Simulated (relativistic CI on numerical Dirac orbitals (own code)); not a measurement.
**Relativistic CI calculation for Ru⁴⁺**

Ru⁴⁺. Computed at this level: Dirac-Coulomb-Breit CI, KLI orbitals optimised for each configuration, model QED (radiative potential, 1s self-energy scaled to tabulated hydrogen-like ionisation energies), valence Slater integrals scaled by 0.8, multiplet model of core-to-valence dipole absorption in a parametric crystal field (relativistic CI on numerical Dirac orbitals, in-house).

**Input file**
```
atom Ru  Z=44  charge=4  electrons=40
nucleus A=102  rms_radius_fm=4.4809
hamiltonian dirac-coulomb  breit=on  qed=on  c_scale=1
orbitals kli  potential=per-configuration
slater_scale 0.8
correlation none
mixing on
configurations
  [Kr] 4d4
  [Ne] 3s2 3p5 3d10 4s2 4p6 4d5
end
absorption M2,3 T=300 lorentz=2 gauss=0.4
crystal_field D4h 10Dq=18650 Ds=-210 Dt=-350
```

The program writes its results to a structured record and prints no log; tables and figures of this report are taken from that record.

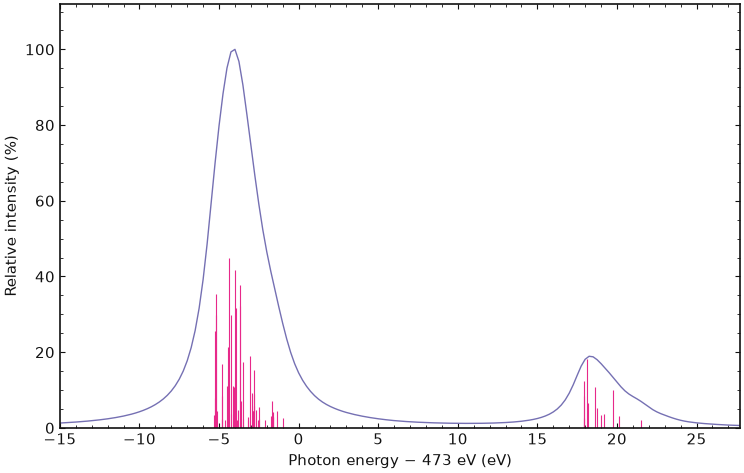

M₂,₃ X-ray absorption of Ru V (Ru⁴⁺), [Kr] 4d⁴, in a field of D4h symmetry with 10Dq = 18,650, Ds = −210, Dt = −350 cm⁻¹. Sticks are the strongest transitions, on a scale of their own. Multiplet model: relativistic Dirac–Coulomb–Breit theory, one configuration a step, Slater integrals scaled by 0.8, 300 K, Voigt broadening (Lorentzian 2 eV, Gaussian 0.4 eV full widths), computed with a radial Dirac CI code. The main maxima lie at 468.9 eV (100) and 491.3 eV (19), heights in % of the largest; the centroid is at 472.9 eV. The lower edge holds 0.84 of the intensity (branching ratio, edges parted at 485 eV), and the core spin-orbit splitting of the orbitals is 22.6 eV. The ground state has S = 1.23.

**Results in brief**

| quantity | value |
| --- | --- |
| outcome | converged |
| hardware | 1 CPU thread, shared host |
| CPU time | 1.8 s |

**Remarks**

Caveats: free-ion energies, so absolute edge positions are off by a few eV from solids.
